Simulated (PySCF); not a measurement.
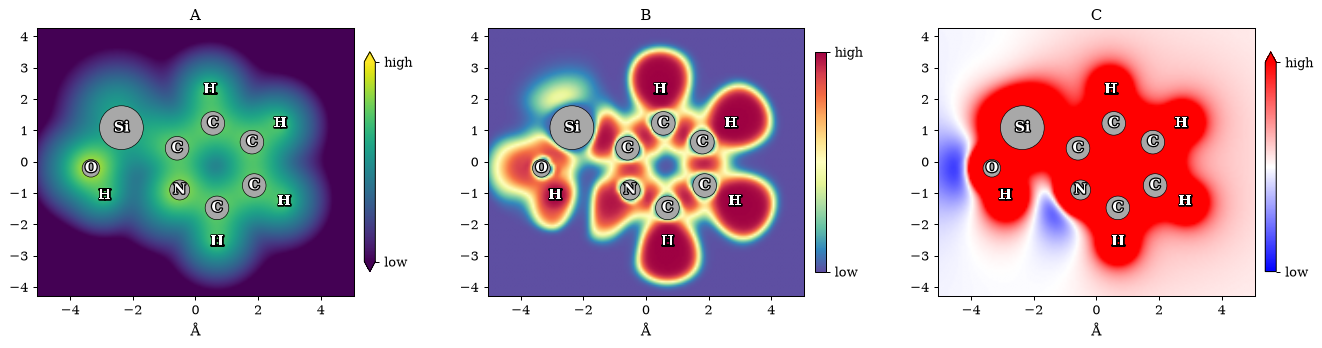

C5H7NOSi (SMILES O[SiH2]c1ccccn1): 3 fields on the plane of atoms Si2, C3 and N8, with unlabelled colour scales. Grey discs cover the atomic cores.

Geometry: GFN2-xTB.

Method: PBE0/pcSseg-1, SCF density, gas phase, non-relativistic (PySCF).

```xyz
15

O     2.9156    1.1171    0.3562
Si    2.3068   -0.3094   -0.1122
C     0.4213   -0.1542   -0.0023
C    -0.4791   -1.1638   -0.3251
C    -1.8375   -0.9300   -0.2028
C    -2.2609    0.3136    0.2403
C    -1.2948    1.2610    0.5402
N     0.0014    1.0375    0.4244
H     2.2837    1.7921    0.6074
H     2.7063   -0.5743   -1.4943
H     2.7756   -1.3550    0.7969
H    -0.1071   -2.1177   -0.6671
H    -2.5561   -1.7000   -0.4477
H    -3.3098    0.5425    0.3496
H    -1.5697    2.2485    0.8920
```

Q: Which field does each panel show? The fields are: electron density, electron localisation function and electrostatic potential.

A: Panel A: electron density. Panel B: electron localisation function. Panel C: electrostatic potential (strongly positive close to the atoms, with negative regions outside electron-rich atoms). From the grid: C–N (1.32 Å): ρ at the midpoint is about 2.5 e/Å³; the ELF peaks at about 0.90 between the atoms; a covalent bond. C–C (1.38 Å): the density is about 2.1 e/Å³ at the midpoint; the ELF peaks at about 0.95 between the atoms; a covalent bond.

Time and hardware: the PBE0/pcSseg-1 NMR shielding run behind this (15 atoms in its input) needed 56 s of wall time on one thread of Arm Neoverse N1, with a peak memory of 0.8 GiB. The host was shared with other jobs, which can slow a run.
